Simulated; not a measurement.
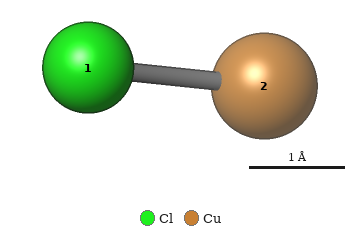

Fig. 1: The structure as given in the input (ball-and-stick view, seen at a tilt; atoms are numbered from 1 in the order of the input). Sticks mark near contacts.

## Run report: CuCl, frequency calculation

System: CuCl, SMILES [Cl][Cu].
Method: HF/STO-3G, RHF.

The geometry was optimised with HF/STO-3G. Figures and captions count atoms from 1; the log counts them from 0 in places.

## Input
```yaml
crystal:
  periodic: [false, false, false]
  atoms:
    - {symbol: Cl, position_ang: [0.900417, -0.345955, 0.447465]}
    - {symbol: Cu, position_ang: [-0.870917, 0.285755, -0.443465]}
basis:
  gaussian:
    orbitals: STO-3G
hamiltonian:
  xc: hf
phonons:
  temperatures:
    t_min: 298.15
    t_max: 298.15
    t_step: 1
```

Run on 1 thread of Intel Xeon @ 2.50GHz (Skylake/Cascade Lake), 192 GiB of memory available, shared host.

Launched with:
```bash
dft run input.yaml --threads 1 --pin off --max-ram 3480MiB --events-out events.jsonl --progress --plain --runs-dir runs
```

## Output
```
Functional definition: HF
  name "HF"
  exchange = exact_x
  correlation = 0
268 factors; integrals over basis functions are off by at most 2.2e-4 eV
mean field evaluation 1: about -56220.9820 eV, gradient 1.9e2 eV
mean field evaluation 2: about -56223.7756 eV, gradient 1.9e2 eV
mean field evaluation 4: about -56452.0348 eV, gradient 2.8e1 eV
mean field evaluation 8: about -56460.9443 eV, gradient 5.4e-1 eV
mean field evaluation 16: about -56462.5083 eV, gradient 1.9e-5 eV
mean field evaluation 32: about -56462.5513 eV, gradient 2.2e-5 eV
mean field evaluation 64: about -56462.5063 eV, gradient 5.0e-1 eV
mean field evaluation 96: about -56462.5565 eV, gradient 1.9e-1 eV
mean field evaluation 128: about -56462.5815 eV, gradient 2.3e-1 eV
mean field evaluation 160: about -56462.4126 eV, gradient 2.8e-1 eV
mean field evaluation 192: about -56462.4578 eV, gradient 3.8e-1 eV
mean field evaluation 224: about -56455.1892 eV, gradient 3.7e1 eV
mean field evaluation 256: about -56438.9672 eV, gradient 1.1e1 eV
mean field evaluation 288: about -56462.5082 eV, gradient 1.0e-1 eV
mean field -56462.61848117 eV, -2074.9629574455 hartree, gradient 5.3e-6 eV, S^2 0.000000; 7 other end points of the search recorded, 0 dependent functions left out
the calculation of the forces begins
reference -56462.61848117 eV, -2074.9629574455 hartree; 23, 23 occupied and 4, 4 virtual orbitals, 268 factors
these checks for a lower state are left out or cut short: stability, starts, cluster_reference, orbital_swaps, neighbouring_geometries, increment
268 factors; integrals over basis functions are off by at most 2.2e-4 eV
mean field -56462.61848117 eV, -2074.9629574455 hartree, gradient 4.3e-6 eV, S^2 0.000000; 0 other end points of the search recorded, 0 dependent functions left out
the calculation of the forces begins
reference -56462.61848117 eV, -2074.9629574455 hartree; 23, 23 occupied and 4, 4 virtual orbitals, 268 factors
these checks for a lower state are left out or cut short: stability, starts, cluster_reference, orbital_swaps, neighbouring_geometries, increment
268 factors; integrals over basis functions are off by at most 2.2e-4 eV
mean field evaluation 320: about -56462.6185 eV, gradient 3.5e-6 eV
mean field -56462.61848117 eV, -2074.9629574455 hartree, gradient 3.5e-6 eV, S^2 0.000000; 0 other end points of the search recorded, 0 dependent functions left out
the calculation of the forces begins
reference -56462.61848117 eV, -2074.9629574455 hartree; 23, 23 occupied and 4, 4 virtual orbitals, 268 factors
these checks for a lower state are left out or cut short: stability, starts, cluster_reference, orbital_swaps, neighbouring_geometries, increment
268 factors; integrals over basis functions are off by at most 2.2e-4 eV
mean field -56462.61848117 eV, -2074.9629574455 hartree, gradient 3.9e-6 eV, S^2 0.000000; 0 other end points of the search recorded, 0 dependent functions left out
the calculation of the forces begins
reference -56462.61848117 eV, -2074.9629574455 hartree; 23, 23 occupied and 4, 4 virtual orbitals, 268 factors
these checks for a lower state are left out or cut short: stability, starts, cluster_reference, orbital_swaps, neighbouring_geometries, increment
268 factors; integrals over basis functions are off by at most 2.2e-4 eV
mean field -56462.61848117 eV, -2074.9629574455 hartree, gradient 3.9e-6 eV, S^2 0.000000; 0 other end points of the search recorded, 0 dependent functions left out
the calculation of the forces begins
reference -56462.61848117 eV, -2074.9629574455 hartree; 23, 23 occupied and 4, 4 virtual orbitals, 268 factors
these checks for a lower state are left out or cut short: stability, starts, cluster_reference, orbital_swaps, neighbouring_geometries, increment
268 factors; integrals over basis functions are off by at most 2.2e-4 eV
mean field -56462.61844020 eV, -2074.9629559400 hartree, gradient 3.5e-6 eV, S^2 0.000000; 0 other end points of the search recorded, 0 dependent functions left out
the calculation of the forces begins
reference -56462.61844020 eV, -2074.9629559400 hartree; 23, 23 occupied and 4, 4 virtual orbitals, 268 factors
these checks for a lower state are left out or cut short: stability, starts, cluster_reference, orbital_swaps, neighbouring_geometries, increment
268 factors; integrals over basis functions are off by at most 2.2e-4 eV
mean field evaluation 352: about -56462.6184 eV, gradient 3.9e-3 eV
mean field -56462.61843873 eV, -2074.9629558860 hartree, gradient 3.8e-6 eV, S^2 0.000000; 0 other end points of the search recorded, 0 dependent functions left out
the calculation of the forces begins
reference -56462.61843873 eV, -2074.9629558860 hartree; 23, 23 occupied and 4, 4 virtual orbitals, 268 factors
these checks for a lower state are left out or cut short: stability, starts, cluster_reference, orbital_swaps, neighbouring_geometries, increment
268 factors; integrals over basis functions are off by at most 2.2e-4 eV
mean field -56462.61848117 eV, -2074.9629574455 hartree, gradient 3.5e-6 eV, S^2 0.000000; 0 other end points of the search recorded, 0 dependent functions left out
the calculation of the forces begins
reference -56462.61848117 eV, -2074.9629574455 hartree; 23, 23 occupied and 4, 4 virtual orbitals, 268 factors
these checks for a lower state are left out or cut short: stability, starts, cluster_reference, orbital_swaps, neighbouring_geometries, increment
268 factors; integrals over basis functions are off by at most 2.2e-4 eV
mean field -56462.61848117 eV, -2074.9629574455 hartree, gradient 4.3e-6 eV, S^2 0.000000; 0 other end points of the search recorded, 0 dependent functions left out
the calculation of the forces begins
reference -56462.61848117 eV, -2074.9629574455 hartree; 23, 23 occupied and 4, 4 virtual orbitals, 268 factors
these checks for a lower state are left out or cut short: stability, starts, cluster_reference, orbital_swaps, neighbouring_geometries, increment
268 factors; integrals over basis functions are off by at most 2.2e-4 eV
mean field evaluation 384: about -56462.6185 eV, gradient 3.9e-4 eV
mean field -56462.61848117 eV, -2074.9629574455 hartree, gradient 3.9e-6 eV, S^2 0.000000; 0 other end points of the search recorded, 0 dependent functions left out
the calculation of the forces begins
reference -56462.61848117 eV, -2074.9629574455 hartree; 23, 23 occupied and 4, 4 virtual orbitals, 268 factors
these checks for a lower state are left out or cut short: stability, starts, cluster_reference, orbital_swaps, neighbouring_geometries, increment
268 factors; integrals over basis functions are off by at most 2.2e-4 eV
mean field -56462.61848117 eV, -2074.9629574455 hartree, gradient 3.9e-6 eV, S^2 0.000000; 0 other end points of the search recorded, 0 dependent functions left out
the calculation of the forces begins
reference -56462.61848117 eV, -2074.9629574455 hartree; 23, 23 occupied and 4, 4 virtual orbitals, 268 factors
these checks for a lower state are left out or cut short: stability, starts, cluster_reference, orbital_swaps, neighbouring_geometries, increment
268 factors; integrals over basis functions are off by at most 2.2e-4 eV
mean field -56462.61843873 eV, -2074.9629558860 hartree, gradient 3.8e-6 eV, S^2 0.000000; 0 other end points of the search recorded, 0 dependent functions left out
the calculation of the forces begins
reference -56462.61843873 eV, -2074.9629558860 hartree; 23, 23 occupied and 4, 4 virtual orbitals, 268 factors
these checks for a lower state are left out or cut short: stability, starts, cluster_reference, orbital_swaps, neighbouring_geometries, increment
268 factors; integrals over basis functions are off by at most 2.2e-4 eV
mean field evaluation 416: about -56462.6184 eV, gradient 3.5e-6 eV
mean field -56462.61844020 eV, -2074.9629559400 hartree, gradient 3.5e-6 eV, S^2 0.000000; 0 other end points of the search recorded, 0 dependent functions left out
the calculation of the forces begins
reference -56462.61844020 eV, -2074.9629559400 hartree; 23, 23 occupied and 4, 4 virtual orbitals, 268 factors
Total energy: -56462.61848117 eV, -2074.9629574455 hartree
Atom 0 at     0.900417    -0.345955     0.447465 Å, force     0.000209    -0.000073     0.000105 eV/Å
Atom 1 at    -0.870917     0.285755    -0.443465 Å, force    -0.000209     0.000073    -0.000105 eV/Å
Dipole moment:    -0.093893    -0.000726    -0.047226 e Å
Vibrations: 399.29 cm⁻¹, zero-point energy 0.024753 eV
```

## Key numbers

| quantity | value |
| --- | --- |
| outcome | converged |
| total energy | −2074.962957 hartree |
| basis functions | 27 |
| largest force | 0.000 eV/Å |
| zero-point energy | 0.000910 hartree |
| dipole moment | 0.50 D |
| wavenumbers, lowest and highest | 399 cm⁻¹ |
| wall time | 5.4 s |
| peak memory | 0.09 GiB |
